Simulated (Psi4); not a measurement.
# doublet ClK+ at 4 levels

We compute a comparison of 4 runs (U-wB97X/def2-TZVPPD, UM06-2X/def2-TZVPPD, UPBE0/def2-TZVPPD, UTPSS/def2-TZVPPD) of doublet ClK+. 

The results are computed with Psi4 1.11.

### 1 Starting point

The species is ClK+ (2 atoms), typed as a doublet with charge +1. SMILES of the parent species: `[Cl][K]`. The shape is that of a PBE0-D4/def2-TZVP optimisation. That shape belongs to the parent species and isn't relaxed for this state.

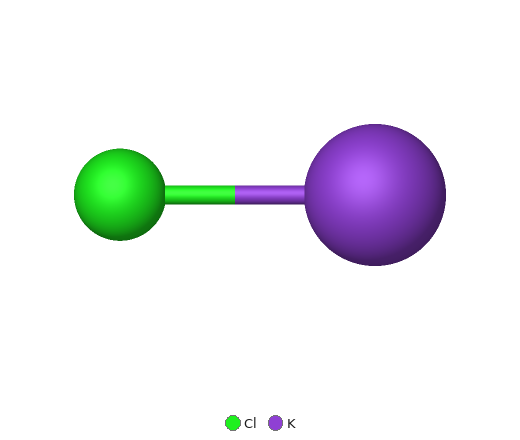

The structure, seen from a chosen angle (chlorine green, potassium purple).

### 2 Energy and forces at U-wB97X/def2-TZVPPD (run 1)

clk.xyz

```xyz
2
ClK
Cl     1.142550    -0.405560     0.575750
K     -1.142550     0.405560    -0.575750
```

clk_ase.py

```python
import numpy as np
from ase.calculators.psi4 import Psi4
from ase.io import read

a = read('clk.xyz')
calc = Psi4(atoms=a, method='wb97x', basis='def2-TZVPPD', memory='1600MB', num_threads=1, charge=1, multiplicity=2, label='psi4-calc', reference='uks')
calc.psi4.set_options({'puream': True, 'e_convergence': 1e-09, 'd_convergence': 1e-08, 'scf_type': 'pk', 'dft_radial_points': 99, 'dft_spherical_points': 590, 'maxiter': 100})
a.calc = calc

forces = a.get_forces()
print(f'energy: {a.get_potential_energy():.6f} eV')
print('forces / eV A^-1')
print(np.round(forces, 5))
```

Run with:

```console
$ python clk_ase.py
```

psi4-calc.dat:

```text
gradient() will perform analytic gradient computation.

   => Loading Basis Set <=

    Name: DEF2-TZVPPD
    Role: ORBITAL
    Keyword: BASIS

         ---------------------------------------------------------
                                   SCF
                              UKS Reference
                        1 Threads,   1525 MiB Core
         ---------------------------------------------------------

  ==> Geometry <==

    Molecular point group: c1
    Full point group: C_inf_v

[... 141 lines left out ...]
   @UKS iter   1: -1059.88978037815446   -1.72758e-01   2.42494e-03 ADIIS/DIIS
[... 7 lines left out ...]
   @UKS iter   9: -1059.89868434005916   -7.37538e-06   2.54348e-06 DIIS
[... 15 lines left out ...]
   @S^2 Expected:                7.500000000E-01
[... 55 lines left out ...]
    Two-Electron Energy =                 503.0932580390699513
[... 119 lines left out ...]
    Weights Tolerance      =       1.00E-15
[... 1 line left out ...]
  -Total Gradient:
     Atom            X                  Y                   Z
    ------   -----------------  -----------------  -----------------
       1       -0.024937907766     0.008851971191    -0.012566628309
       2        0.025019955642    -0.008881094877     0.012607973607

	total time  =          5 seconds =       0.08 minutes
```

Standard output:

```text
energy: -28841.312368 eV
forces / eV A^-1
[[ 1.28236 -0.45519  0.6462 ]
 [-1.28658  0.45668 -0.64833]]
```

Run time: 15 s. Hardware: 1 thread of Intel Xeon Platinum 8488C (Sapphire Rapids), shared host; peak memory 0.66 GiB.

### 3 A single-point energy at UM06-2X/def2-TZVPPD (run 2)

clk.xyz is that of step 2.

run.py

```python
import numpy as np
from ase.calculators.psi4 import Psi4
from ase.io import read

mol = read('clk.xyz')
calc = Psi4(atoms=mol, method='m06-2x', basis='def2-TZVPPD', memory='1600MB', num_threads=1, charge=1, multiplicity=2, label='clk', reference='uks')
calc.psi4.set_options({'puream': True, 'e_convergence': 1e-09, 'd_convergence': 1e-08, 'scf_type': 'pk', 'dft_radial_points': 99, 'dft_spherical_points': 590, 'maxiter': 100})
mol.calc = calc

print(f'energy: {mol.get_potential_energy():.6f} eV')
```

Run with:

```console
$ python run.py
```

clk.dat:

```text
=> Loading Basis Set <=

    Name: DEF2-TZVPPD
    Role: ORBITAL
    Keyword: BASIS

         ---------------------------------------------------------
                                   SCF
                              UKS Reference
                        1 Threads,   1525 MiB Core
         ---------------------------------------------------------

  ==> Geometry <==

    Molecular point group: c1
    Full point group: C_inf_v

    Geometry (in Angstrom), charge = 1, multiplicity = 2:

[... 135 lines left out ...]
   @UKS iter SAD: -1059.75160084390313   -1.05975e+03   0.00000e+00
[... 12 lines left out ...]
   @UKS iter  13: -1059.87172721538695   -1.05729e-10   1.91867e-08 DIIS
[... 12 lines left out ...]
   @UKS iter  26: -1059.87172720282524    3.06204e-09   7.14325e-08 DIIS
[... 20 lines left out ...]
   @Spin Contamination Metric:   2.821109878E-03
[... 60 lines left out ...]
    Total Energy =                      -1059.8717271808868645
[... 18 lines left out ...]
 ------------------------------------------------------------------------------------
     Multipole            Electronic (a.u.)      Nuclear  (a.u.)        Total (a.u.)
 ------------------------------------------------------------------------------------

 L = 1.  Multiply by 2.5417464519 to convert [e a0] to [Debye]
 Dipole X            :         -1.5115812           -0.1182862           -1.6298675
 Dipole Y            :          0.5365514            0.0419869            0.5785384
 Dipole Z            :         -0.7617110           -0.0596064           -0.8213174
 Magnitude           :                                                    1.9146114

 ------------------------------------------------------------------------------------

	total time  =         24 seconds =       0.40 minutes
```

Standard output:

```text
energy: -28840.578705 eV
```

It took 26 s on 1 thread of Intel Xeon Platinum 8488C (Sapphire Rapids), shared host; peak memory 0.93 GiB.

Run 3 isn't shown in full; the table further down has it.

### 4 Energy and gradient at UTPSS/def2-TZVPPD (run 4)

run.py

```python
import psi4

psi4.set_memory('1600 MB')
psi4.set_num_threads(1)
psi4.core.set_output_file('run.log', False)

geom = psi4.geometry("""
1 2
Cl     2.15910658    -0.76639733     1.08800982
K     -2.15910658     0.76639733    -1.08800982
units bohr
symmetry c1
no_reorient
no_com
""")

psi4.set_options({
    'basis': 'def2-TZVPPD',
    'reference': 'uks',
    'puream': True,
    'e_convergence': 1e-09,
    'd_convergence': 1e-06,
    'scf_type': 'pk',
    'dft_radial_points': 99,
    'dft_spherical_points': 590,
    'maxiter': 150,
    'level_shift': 0.3,
    'level_shift_cutoff': 1e-09,
})

e_tot, wfn = psi4.gradient('tpss', return_wfn=True)
psi4.oeprop(wfn, 'WIBERG_LOWDIN_INDICES', 'DIPOLE', 'MAYER_INDICES', title='TPSS')
print('gradient / Eh bohr^-1')
print(e_tot.np.round(6))
print(f'energy = {wfn.energy():.10f} Eh')
```

Run with:

```console
$ python run.py
```

run.log:

```text
gradient() will perform analytic gradient computation.

   => Loading Basis Set <=

    Name: DEF2-TZVPPD
    Role: ORBITAL
    Keyword: BASIS

         ---------------------------------------------------------
                                   SCF
                              UKS Reference
                        1 Threads,   1525 MiB Core
         ---------------------------------------------------------

  ==> Geometry <==

    Molecular point group: c1
    Full point group: C_inf_v

[... 135 lines left out ...]
   @UKS iter SAD: -1059.90383895311720   -1.05990e+03   0.00000e+00
[... 7 lines left out ...]
   @UKS iter   8: -1059.93307535628219   -1.58009e-08   4.34629e-07 DIIS/SHIFT
[... 15 lines left out ...]
   @S   Observed:                5.000000000E-01
[... 55 lines left out ...]
    VV10 Nonlocal Energy =                  0.0000000000000000
[... 138 lines left out ...]
 Dipole Z            :          1.3032745           -2.1760196           -0.8727451
[... 37 lines left out ...]
  Wiberg Bond Indices using Orthogonal Lowdin Orbitals:

  Total Bond Index:
  Irrep: 1 Size: 2 x 2

                 1                   2

    1     0.00000000000000     0.82803801184706
    2     0.82803801184706     0.00000000000000

  Alpha Contribution:
  Irrep: 1 Size: 2 x 2

                 1                   2

    1     0.00000000000000     0.42817487833540
    2     0.42817487833540     0.00000000000000

  Beta Contribution:
  Irrep: 1 Size: 2 x 2

                 1                   2

    1     0.00000000000000     0.39986313351166
    2     0.39986313351166     0.00000000000000

  Atomic Valences:

 #  #
 Irrep: 1
      1:    0.828038011847060
      2:    0.828038011847060
```

Standard output:

```text
gradient / Eh bohr^-1
[[-0.024573  0.00872  -0.012381]
 [ 0.024609 -0.008733  0.012399]]
energy = -1059.9330753600 Eh
```

Run time: 17 s. Hardware: 1 thread of Intel Xeon Platinum 8488C (Sapphire Rapids), shared host; peak memory 0.89 GiB.

### 5 Overview of the runs

```
run                level      task  density convergence threshold  SCF iteration cap   energy (Eh)  HOMO energy (eV)  LUMO energy (eV)   ⟨S²⟩  wall time
  1  U-wB97X/def2-TZVPPD  gradient                          1e-08                100  -1059.898689            -17.27             -9.13  0.753       15 s
  2  UM06-2X/def2-TZVPPD    energy                          1e-08                100  -1059.871727            -16.12            -10.25  0.753       26 s
  3    UPBE0/def2-TZVPPD    energy                          1e-08                100  -1059.572803            -14.77            -11.43  0.754        9 s
  4    UTPSS/def2-TZVPPD  gradient                          1e-06                150  -1059.933075            -13.42                 –  0.754       17 s
```

### 6 Results

| quantity | value |
| --- | --- |
| run 4: total energy | -1059.93308 Eh |
| run 4: HOMO energy (highest over α and β) | -13.42 eV |
| run 4: ⟨S²⟩ | 0.754 |
| run 4: largest force on an atom | 1.486 eV/Å |

In words: Totals of different functionals can't be ranked against each other. All runs together took 66 s, the longest 26 s.
